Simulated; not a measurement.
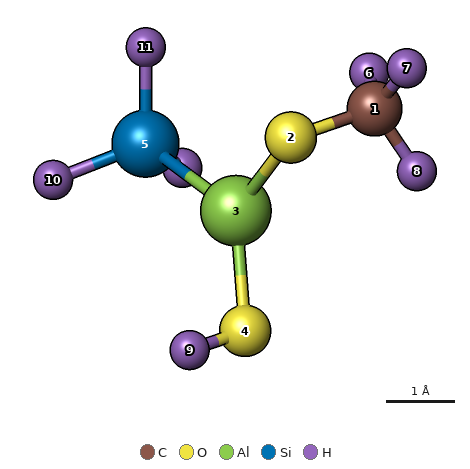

*The structure as given in the input (ball-and-stick view, seen at a tilt; atoms are numbered from 1 in the order of the input). Sticks mark near contacts.*

## Run report: CH₇AlO₂Si, geometry relaxation (part 1 of 2)

CH₇AlO₂Si, computed with RKS PBE0/6-31G*.

It belongs to a series of runs on one base structure; here: end point B relaxed. Figures and captions count atoms from 1; the log counts them from 0 in places.

## Log
```
The last accepted step is kept in [file] (removed where the run ends without a failure and the disk answers)
Engine: dft, aarch64-unknown-linux-gnu
Functional definition: PBE0
  parameter a = 0.25
  parameter kappa = 0.804
  parameter beta = 0.06672455060314922
  exchange = (1 - a)*pbe_x(kappa = kappa, mu = beta*pi^2/3) + a*exact_x
  correlation = pbe_c(beta = beta)
1020 factors; integrals over basis functions are off by at most 5.7e-4 eV
mean field evaluation 1: about -19699.0948 eV, gradient 6.7e1 eV
mean field evaluation 2: about -19671.5806 eV, gradient 1.3e2 eV
mean field evaluation 4: about -19707.6008 eV, gradient 6.4e0 eV
mean field evaluation 8: about -19707.6999 eV, gradient 6.3e-1 eV
mean field evaluation 16: about -19707.7008 eV, gradient 2.9e-5 eV
mean field -19707.70076219 eV, -724.2446446513 hartree, gradient 2.9e-5 eV, S^2 0.000000; 0 other end points of the search recorded, 0 dependent functions left out
the calculation of the forces begins
reference -19707.70079873 eV, -724.2446459941 hartree; 28, 28 occupied and 69, 69 virtual orbitals, 1020 factors
relax step   1: F+E_penalty+E_count = -19707.70076219 eV  Δ(F+E_penalty+E_count) = +0.000e0 eV  max|allowed force component| = 3.073e0 eV/Å  Δτ_max = 0.0000 Å  (27 SCF iters, accepted)
these checks for a lower state are left out or cut short: starts, cluster_reference, orbital_swaps, neighbouring_geometries, increment
1020 factors; integrals over basis functions are off by at most 5.8e-4 eV
mean field -19708.21003560 eV, -724.2633601039 hartree, gradient 1.9e-5 eV, S^2 0.000000; 0 other end points of the search recorded, 0 dependent functions left out
[... from here on the field's lines of each further geometry are left out, up to the last ...]
relax step   2: F+E_penalty+E_count = -19708.21003560 eV  Δ(F+E_penalty+E_count) = -5.093e-1 eV  max|allowed force component| = 1.983e0 eV/Å  Δτ_max = 0.1947 Å  (30 SCF iters, accepted)
relax step   3: F+E_penalty+E_count = -19708.37688141 eV  Δ(F+E_penalty+E_count) = -1.668e-1 eV  max|allowed force component| = 8.122e-1 eV/Å  Δτ_max = 0.1175 Å  (27 SCF iters, accepted)
relax step   4: F+E_penalty+E_count = -19708.49872991 eV  Δ(F+E_penalty+E_count) = -1.218e-1 eV  max|allowed force component| = 3.298e-1 eV/Å  Δτ_max = 0.2000 Å  (29 SCF iters, accepted)
relax step   5: F+E_penalty+E_count = -19708.59224595 eV  Δ(F+E_penalty+E_count) = -9.352e-2 eV  max|allowed force component| = 8.228e-1 eV/Å  Δτ_max = 0.2000 Å  (28 SCF iters, accepted)
relax step   6: F+E_penalty+E_count = -19708.68986428 eV  Δ(F+E_penalty+E_count) = -9.762e-2 eV  max|allowed force component| = 3.338e-1 eV/Å  Δτ_max = 0.1997 Å  (30 SCF iters, accepted)
relax step   7: F+E_penalty+E_count = -19708.72232129 eV  Δ(F+E_penalty+E_count) = -3.246e-2 eV  max|allowed force component| = 2.996e-1 eV/Å  Δτ_max = 0.2000 Å  (28 SCF iters, accepted)
relax step   8: F+E_penalty+E_count = -19708.75977967 eV  Δ(F+E_penalty+E_count) = -3.746e-2 eV  max|allowed force component| = 1.648e-1 eV/Å  Δτ_max = 0.2000 Å  (28 SCF iters, accepted)
relax step   9: F+E_penalty+E_count = -19708.76942703 eV  Δ(F+E_penalty+E_count) = -9.647e-3 eV  max|allowed force component| = 8.002e-2 eV/Å  Δτ_max = 0.0760 Å  (28 SCF iters, accepted)
relax step  10: F+E_penalty+E_count = -19708.75530728 eV  Δ(F+E_penalty+E_count) = +1.412e-2 eV  max|allowed force component| = 7.142e-1 eV/Å  Δτ_max = 0.1953 Å  (28 SCF iters, rejected (line search))
relax step  11: F+E_penalty+E_count = -19708.77794387 eV  Δ(F+E_penalty+E_count) = -8.517e-3 eV  max|allowed force component| = 5.337e-2 eV/Å  Δτ_max = 0.0976 Å  (29 SCF iters, accepted)
relax step  12: F+E_penalty+E_count = -19708.77811054 eV  Δ(F+E_penalty+E_count) = -1.667e-4 eV  max|allowed force component| = 1.103e-1 eV/Å  Δτ_max = 0.0771 Å  (28 SCF iters, accepted)
relax step  13: F+E_penalty+E_count = -19708.77888018 eV  Δ(F+E_penalty+E_count) = -7.696e-4 eV  max|allowed force component| = 6.255e-2 eV/Å  Δτ_max = 0.0259 Å  (29 SCF iters, accepted)
relax step  14: F+E_penalty+E_count = -19708.77970923 eV  Δ(F+E_penalty+E_count) = -8.291e-4 eV  max|allowed force component| = 2.115e-2 eV/Å  Δτ_max = 0.0204 Å  (29 SCF iters, accepted)
relax step  15: F+E_penalty+E_count = -19708.77983835 eV  Δ(F+E_penalty+E_count) = -1.291e-4 eV  max|allowed force component| = 3.780e-3 eV/Å  Δτ_max = 0.0182 Å  (22 SCF iters, accepted)
relax step  16: F+E_penalty+E_count = -19708.77992347 eV  Δ(F+E_penalty+E_count) = -8.512e-5 eV  max|allowed force component| = 1.615e-2 eV/Å  Δτ_max = 0.0254 Å  (27 SCF iters, accepted)
relax step  17: F+E_penalty+E_count = -19708.77998537 eV  Δ(F+E_penalty+E_count) = -6.190e-5 eV  max|allowed force component| = 1.771e-2 eV/Å  Δτ_max = 0.0254 Å  (28 SCF iters, accepted)
relax step  18: F+E_penalty+E_count = -19708.78005415 eV  Δ(F+E_penalty+E_count) = -6.878e-5 eV  max|allowed force component| = 2.531e-2 eV/Å  Δτ_max = 0.0273 Å  (23 SCF iters, accepted)
relax step  19: F+E_penalty+E_count = -19708.78013638 eV  Δ(F+E_penalty+E_count) = -8.223e-5 eV  max|allowed force component| = 1.848e-2 eV/Å  Δτ_max = 0.0304 Å  (22 SCF iters, accepted)
relax step  20: F+E_penalty+E_count = -19708.78022607 eV  Δ(F+E_penalty+E_count) = -8.968e-5 eV  max|allowed force component| = 3.326e-2 eV/Å  Δτ_max = 0.0416 Å  (28 SCF iters, accepted)
relax step  21: F+E_penalty+E_count = -19708.78029143 eV  Δ(F+E_penalty+E_count) = -6.536e-5 eV  max|allowed force component| = 2.571e-2 eV/Å  Δτ_max = 0.0250 Å  (22 SCF iters, accepted)
relax step  22: F+E_penalty+E_count = -19708.78039029 eV  Δ(F+E_penalty+E_count) = -9.886e-5 eV  max|allowed force component| = 2.709e-2 eV/Å  Δτ_max = 0.0244 Å  (22 SCF iters, accepted)
relax step  23: F+E_penalty+E_count = -19708.78054223 eV  Δ(F+E_penalty+E_count) = -1.519e-4 eV  max|allowed force component| = 3.188e-2 eV/Å  Δτ_max = 0.0385 Å  (28 SCF iters, accepted)
relax step  24: F+E_penalty+E_count = -19708.78063976 eV  Δ(F+E_penalty+E_count) = -9.754e-5 eV  max|allowed force component| = 2.540e-2 eV/Å  Δτ_max = 0.0313 Å  (28 SCF iters, accepted)
relax step  25: F+E_penalty+E_count = -19708.78072915 eV  Δ(F+E_penalty+E_count) = -8.938e-5 eV  max|allowed force component| = 2.692e-2 eV/Å  Δτ_max = 0.0384 Å  (28 SCF iters, accepted)
relax step  26: F+E_penalty+E_count = -19708.78079074 eV  Δ(F+E_penalty+E_count) = -6.159e-5 eV  max|allowed force component| = 2.917e-2 eV/Å  Δτ_max = 0.0305 Å  (28 SCF iters, accepted)
relax step  27: F+E_penalty+E_count = -19708.78087870 eV  Δ(F+E_penalty+E_count) = -8.796e-5 eV  max|allowed force component| = 2.124e-2 eV/Å  Δτ_max = 0.0123 Å  (22 SCF iters, accepted)
relax step  28: F+E_penalty+E_count = -19708.78096604 eV  Δ(F+E_penalty+E_count) = -8.734e-5 eV  max|allowed force component| = 8.862e-3 eV/Å  Δτ_max = 0.0248 Å  (23 SCF iters, accepted)
relax step  29: F+E_penalty+E_count = -19708.78102039 eV  Δ(F+E_penalty+E_count) = -5.436e-5 eV  max|allowed force component| = 1.299e-2 eV/Å  Δτ_max = 0.0266 Å  (22 SCF iters, accepted)
relax step  30: F+E_penalty+E_count = -19708.78105367 eV  Δ(F+E_penalty+E_count) = -3.327e-5 eV  max|allowed force component| = 1.589e-2 eV/Å  Δτ_max = 0.0380 Å  (28 SCF iters, accepted)
the calculation of the forces begins
reference -19708.78111531 eV, -724.2843468961 hartree; 28, 28 occupied and 69, 69 virtual orbitals, 1020 factors
relax step  31: F+E_penalty+E_count = -19708.78108087 eV  Δ(F+E_penalty+E_count) = -2.721e-5 eV  max|allowed force component| = 1.231e-2 eV/Å  Δτ_max = 0.0059 Å  (19 SCF iters, accepted)
1020 factors; integrals over basis functions are off by at most 7.0e-4 eV
mean field evaluation 224: about -19708.7596 eV, gradient 4.4e-1 eV
```

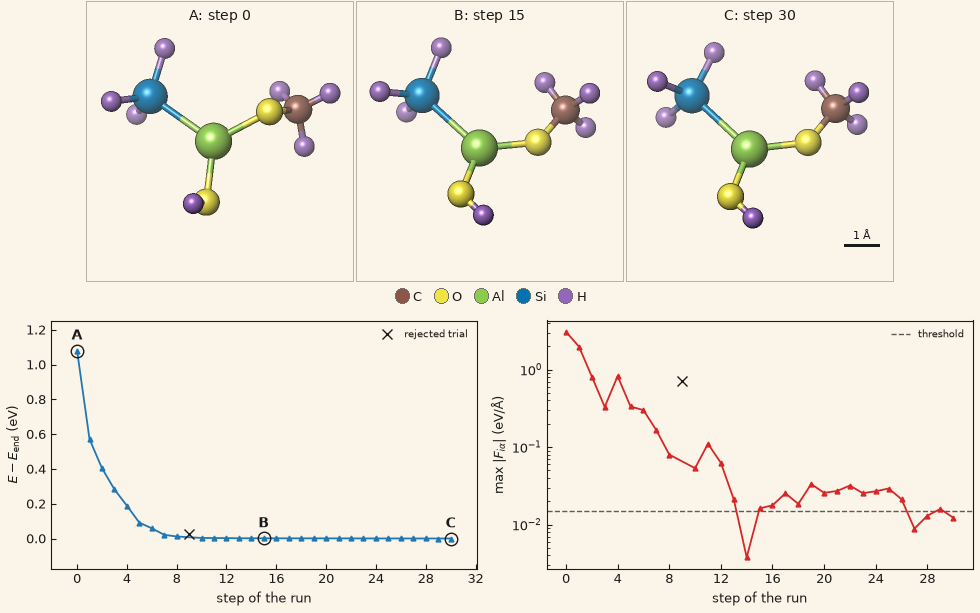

*Frames of the relaxation (ball-and-stick view, seen at a tilt) above the curves, on which the letters mark them (the first geometry is step 0 here and step 1 in the log).*

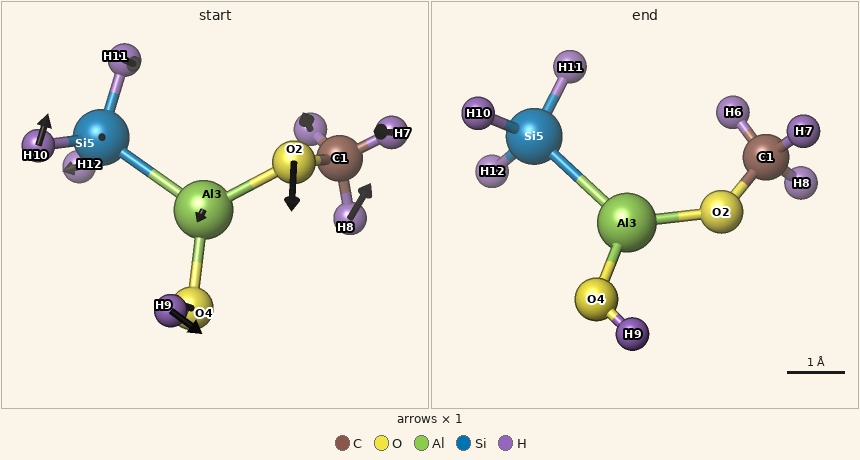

*Before (left) and after (right) the relaxation, at one scale (ball-and-stick view, seen at a tilt). The black arrows give the displacements, at true length.*

Over 30 geometry steps the energy falls by 1.080 eV. Largest force component: 3.1 eV/Å at the start, 0.012 eV/Å at the end. The line search rejected the trial step at point 9 (counted from 0) and went back. The largest move after the best rigid fit is that of O2, 1.02 Å. Largest moves by element: O 1.02 Å, H 0.86 Å, Al 0.26 Å, Si 0.10 Å, C 0.07 Å. Distances before and after: O2–Al3 1.866 → 1.706 Å, Al3–O4 1.795 → 1.708 Å, O4–H9 1.044 → 0.963 Å, Al3–Si5 2.374 → 2.440 Å. Among the angles that change: C1–O2–Al3 111.0° → 133.1°, Al3–O4–H9 104.0° → 119.5°, O2–Al3–Si5 119.2° → 124.2°. (Atoms are counted from 1 in the order of the input.)

```
mean field -19708.78108087 eV, -724.2843456304 hartree, gradient 8.4e-5 eV, S^2 0.000000; 1 other end points of the search recorded, 0 dependent functions left out
the calculation of the forces begins
reference -19708.78111531 eV, -724.2843468961 hartree; 28, 28 occupied and 69, 69 virtual orbitals, 1020 factors
Total energy: -19708.78111531 eV, -724.2843468961 hartree
Atom 0 at    -0.589994    -1.868291     0.823281 Å, force    -0.000869     0.003099    -0.001998 eV/Å
Atom 1 at    -0.478969    -0.555166     1.295187 Å, force    -0.000989    -0.005457     0.008894 eV/Å
Atom 2 at     0.136767     0.880741     0.610772 Å, force     0.003901     0.012308    -0.008547 eV/Å
Atom 3 at     0.081128     2.288533     1.576396 Å, force    -0.002370    -0.006494     0.001126 eV/Å
Atom 4 at     1.066210     1.038129    -1.639332 Å, force     0.005769     0.000358    -0.011224 eV/Å
Atom 5 at    -0.198989    -1.991438    -0.197745 Å, force     0.001148    -0.000830    -0.001580 eV/Å
Atom 6 at    -0.037822    -2.552559     1.480079 Å, force     0.001399    -0.001824     0.002304 eV/Å
Atom 7 at    -1.642276    -2.180084     0.820885 Å, force    -0.002989    -0.000492     0.000540 eV/Å
Atom 8 at    -0.289441     2.240990     2.464086 Å, force     0.000072     0.000232    -0.001062 eV/Å
Atom 9 at     2.401039     1.706346    -1.635093 Å, force    -0.010447    -0.006185     0.000315 eV/Å
Atom 10 at     1.241945    -0.310654    -2.258502 Å, force    -0.000926     0.010852     0.003455 eV/Å
Atom 11 at     0.173154     1.824934    -2.541714 Å, force     0.006301    -0.005566     0.007777 eV/Å
Dipole moment:    -0.101418    -0.292101     0.087450 e Å
```

## Trajectory as extended XYZ (Å, eV, eV/Å), 31 frames, from step=1 to step=31
```
12
Properties=species:S:1:pos:R:3:forces:R:3 step=1 energy=-19707.70076
C    -0.6077   -1.9064    0.8771   -1.7612   2.0791  -0.8598
O     0.4134   -1.0563    1.2716    0.6412   2.7404  -0.6754
Al    0.1940    0.6428    0.5310   -0.3311  -1.2079   2.1752
O    -0.6227    1.9453    1.4567    3.0727   0.1361   0.7110
Si    1.1314    1.1084   -1.5993    0.2369   0.2433   0.6579
H    -0.6721   -1.9683   -0.2423   -0.0454  -0.4771   0.5275
H    -0.4992   -2.8675    1.3132    0.1160  -1.1977   0.3711
H    -1.5882   -1.4416    1.2255    0.4714  -1.0171  -0.3182
H     0.1550    2.4173    1.9694   -2.3826  -1.1296  -1.2388
H     2.1050    2.2131   -1.4441    0.1732   0.1569  -0.0905
H     1.7881   -0.0849   -2.0833    0.4497  -0.6366  -0.4795
H     0.0657    1.5196   -2.4772   -0.6408   0.3102  -0.7805
12
Properties=species:S:1:pos:R:3:forces:R:3 step=2 energy=-19708.21004
C    -0.6413   -1.8575    0.9018   -0.8201   0.1891  -0.2390
O     0.3877   -0.9830    1.2909   -0.1635   1.5773  -0.6505
Al    0.2723    0.6721    0.5940   -0.5907  -0.9322   0.9037
O    -0.6043    1.9101    1.4994    1.9827   0.0309   0.4817
Si    1.1477    1.1006   -1.6390    0.1488   0.1252   0.2388
H    -0.7086   -1.9930   -0.2015    0.0878   0.0176   0.2889
H    -0.4726   -2.8409    1.3328    0.1198  -0.2831   0.1330
H    -1.6577   -1.5257    1.2480    0.6095  -0.1458  -0.1251
H     0.0467    2.3562    2.1192   -1.3171  -0.5311  -0.7999
H     2.1378    2.2087   -1.5293    0.0807   0.0642  -0.0485
H     1.8429   -0.0685   -2.2210    0.0894  -0.1810  -0.0583
H     0.1122    1.5423   -2.5969   -0.2273   0.0689  -0.1248
12
Properties=species:S:1:pos:R:3:forces:R:3 step=3 energy=-19708.37688
C    -0.6751   -1.8604    0.9166    0.1055  -0.7900   0.1849
O     0.3061   -0.8999    1.2749   -0.7003  -0.1875  -0.3521
Al    0.2037    0.6670    0.5702    0.0314   0.3634   0.1116
O    -0.5332    1.9357    1.5000    0.8122  -0.0457   0.0647
Si    1.1681    1.1290   -1.6474   -0.0028  -0.0113  -0.1328
H    -0.7204   -2.0693   -0.1693    0.1227   0.2103   0.0958
H    -0.4220   -2.8310    1.3877   -0.0364   0.3710  -0.0757
H    -1.7068   -1.6183    1.2430    0.3631   0.2116   0.0512
H     0.0639    2.3068    2.1773   -0.5619  -0.1007  -0.2194
H     2.1776    2.2362   -1.5807   -0.0882  -0.0555   0.0638
H     1.8813   -0.0497   -2.2471   -0.1408   0.1024   0.1026
H     0.1195    1.5753   -2.6269    0.0955  -0.0681   0.1056
12
Properties=species:S:1:pos:R:3:forces:R:3 step=4 energy=-19708.49873
C    -0.6756   -1.8841    0.9303   -0.2742  -0.3115   0.1097
O     0.2850   -0.8994    1.1634    0.1820  -0.1209   0.0876
Al    0.2608    0.6689    0.5125    0.0214   0.3298  -0.2432
O    -0.4260    1.9701    1.3783    0.2728   0.2471   0.3060
Si    1.1892    1.1713   -1.6663   -0.1067  -0.1038   0.0228
H    -0.7971   -2.1162   -0.1390    0.0255   0.0134  -0.0112
H    -0.3943   -2.8178    1.4337    0.0436   0.0474   0.0062
H    -1.6532   -1.5763    1.3279   -0.0787  -0.1132  -0.0148
H    -0.0847    2.1966    2.2532   -0.2952  -0.0489  -0.0432
H     2.1945    2.2679   -1.5282    0.0563  -0.0749  -0.1159
H     1.8087   -0.0656   -2.2192    0.1778   0.0622  -0.0923
H     0.1555    1.6060   -2.6483   -0.0248   0.0732  -0.0116
12
Properties=species:S:1:pos:R:3:forces:R:3 step=5 energy=-19708.59225
C    -0.7073   -1.9032    0.9404    0.4004   0.1717  -0.0577
O     0.1718   -0.8221    1.1632   -0.3816   0.0770  -0.0338
Al    0.2415    0.7589    0.4923   -0.0588  -0.3095   0.4350
O    -0.2976    2.0915    1.4318    0.3574   0.0399   0.6299
Si    1.1950    1.1307   -1.6981    0.0678   0.1971  -0.1735
H    -0.7557   -2.1490   -0.1323   -0.0745  -0.1122   0.0910
H    -0.3276   -2.7828    1.4781   -0.0954   0.0415  -0.0732
H    -1.7285   -1.6953    1.2969    0.1098   0.0263   0.0109
H    -0.1868    2.1147    2.4044   -0.2355  -0.1231  -0.8228
H     2.2273    2.2008   -1.6213    0.0329   0.1107   0.0175
H     1.8863   -0.0376   -2.3166   -0.1240  -0.0956   0.0599
H     0.1443    1.6150   -2.6405    0.0014  -0.0238  -0.0832
12
Properties=species:S:1:pos:R:3:forces:R:3 step=6 energy=-19708.68986
C    -0.7173   -1.9140    0.9564    0.1261   0.0779  -0.0169
O     0.0446   -0.7628    1.1955   -0.1534  -0.0395   0.0303
Al    0.2724    0.7740    0.4985    0.0146   0.0300  -0.1462
O    -0.1097    2.1593    1.4339    0.0811  -0.2060   0.3338
Si    1.2002    1.1786   -1.7211   -0.0011  -0.0199   0.0648
H    -0.7333   -2.1891   -0.1084   -0.0044   0.0143   0.0036
H    -0.2881   -2.7599    1.5083   -0.0472   0.0384   0.0121
H    -1.7559   -1.7723    1.2905    0.0528  -0.0580   0.0013
H    -0.2914    1.9773    2.3689   -0.0558   0.1625  -0.2121
H     2.2498    2.2363   -1.6544    0.0181   0.0053  -0.0149
H     1.8295   -0.0519   -2.2848   -0.0087   0.0046  -0.0288
H     0.1621    1.6460   -2.6850   -0.0221  -0.0096  -0.0270
12
Properties=species:S:1:pos:R:3:forces:R:3 step=7 energy=-19708.72232
C    -0.7150   -1.8962    0.9361    0.1035   0.1489  -0.0447
O    -0.1219   -0.6653    1.2481   -0.1914  -0.2996  -0.0941
Al    0.2634    0.8122    0.4968   -0.0575  -0.0212   0.2160
O     0.0117    2.1546    1.5259    0.0418   0.1208   0.1051
Si    1.1835    1.1591   -1.7316    0.0134   0.0292  -0.0162
H    -0.6004   -2.1641   -0.1257   -0.0059   0.0091   0.0434
H    -0.2558   -2.6930    1.5333    0.0138   0.0056   0.0080
H    -1.7901   -1.8777    1.1704    0.0670   0.0019  -0.0200
H    -0.2979    1.9642    2.4225    0.0413   0.0417  -0.1922
H     2.2461    2.2070   -1.6982   -0.0083  -0.0164  -0.0019
H     1.7943   -0.0894   -2.2750   -0.0036  -0.0107  -0.0068
H     0.1449    1.6100   -2.7044   -0.0142  -0.0093   0.0034
12
Properties=species:S:1:pos:R:3:forces:R:3 step=8 energy=-19708.75978
C    -0.7027   -1.9022    0.8697   -0.0982   0.0760   0.0963
O    -0.3030   -0.6277    1.2837    0.0078   0.0439  -0.0503
Al    0.2581    0.8222    0.5876   -0.0110  -0.0266  -0.1648
O     0.1738    2.2288    1.5580   -0.0451  -0.0974   0.0336
Si    1.1362    1.1048   -1.6799    0.0530  -0.0104   0.0745
H    -0.4865   -2.1098   -0.1893    0.0450   0.0557   0.0354
H    -0.2006   -2.6630    1.4795    0.0239  -0.0283  -0.0359
H    -1.7856   -2.0127    1.0229    0.0356  -0.0538  -0.0428
H    -0.2643    2.1360    2.4117    0.0339   0.0638   0.0453
H     2.1982    2.1525   -1.6790    0.0035   0.0088  -0.0147
H     1.7519   -0.1461   -2.2158   -0.0282  -0.0112  -0.0031
H     0.0873    1.5387   -2.6508   -0.0204  -0.0206   0.0265
12
Properties=species:S:1:pos:R:3:forces:R:3 step=9 energy=-19708.76943
C    -0.6957   -1.8856    0.8527    0.0044   0.0393   0.0413
O    -0.3452   -0.6096    1.3004   -0.0099   0.0800   0.0269
Al    0.2393    0.8283    0.5977    0.0186   0.0224  -0.0692
O     0.1785    2.2328    1.5716   -0.0123  -0.0561  -0.0222
Si    1.1308    1.0834   -1.6647    0.0091  -0.0107   0.0290
H    -0.4439   -2.0485   -0.2035    0.0354  -0.0492  -0.0544
H    -0.1830   -2.6481    1.4519    0.0302  -0.0110  -0.0256
H    -1.7747   -2.0395    0.9706   -0.0591  -0.0254  -0.0098
H    -0.2399    2.1558    2.4355    0.0060   0.0360   0.0655
H     2.1933    2.1297   -1.6948    0.0044   0.0013   0.0052
H     1.7319   -0.1793   -2.1884   -0.0140  -0.0125   0.0010
H     0.0714    1.5022   -2.6309   -0.0129  -0.0141   0.0124
12
Properties=species:S:1:pos:R:3:forces:R:3 step=10 energy=-19708.75531 accepted=F
C    -0.6750   -1.8451    0.7897   -0.2346   0.2589  -0.0557
O    -0.5006   -0.5376    1.3228   -0.0789  -0.7142  -0.4006
Al    0.1993    0.8664    0.6355   -0.0317   0.0337   0.1616
O     0.2356    2.2613    1.6307   -0.0965  -0.0993   0.0826
Si    1.0995    1.0205   -1.6287   -0.0418   0.0128   0.0048
H    -0.2959   -1.9563   -0.2512   -0.1957   0.1753   0.3597
H    -0.1301   -2.5782    1.4015   -0.0728   0.1111   0.0438
H    -1.7561   -2.1275    0.7973    0.6270   0.2399  -0.0038
H    -0.1653    2.2292    2.5105    0.0989  -0.0175  -0.2007
H     2.1662    2.0614   -1.7076   -0.0101  -0.0333  -0.0225
H     1.6685   -0.2732   -2.1151    0.0068   0.0233   0.0294
H     0.0167    1.4006   -2.5870    0.0293   0.0091   0.0014
```

The PBE0/6-31G* relaxation behind this (12 atoms in its input) took 1.7 min (wall time) on 2 threads of Arm Neoverse V1, with a peak memory of 0.21 GiB. Launch command: `dft run input.yaml --threads 2 --pin off --max-ram 3072MiB --backend cpu --events-out ev --progress --plain --runs-dir out`. The host was shared, so the time is rough. The program was a development build.
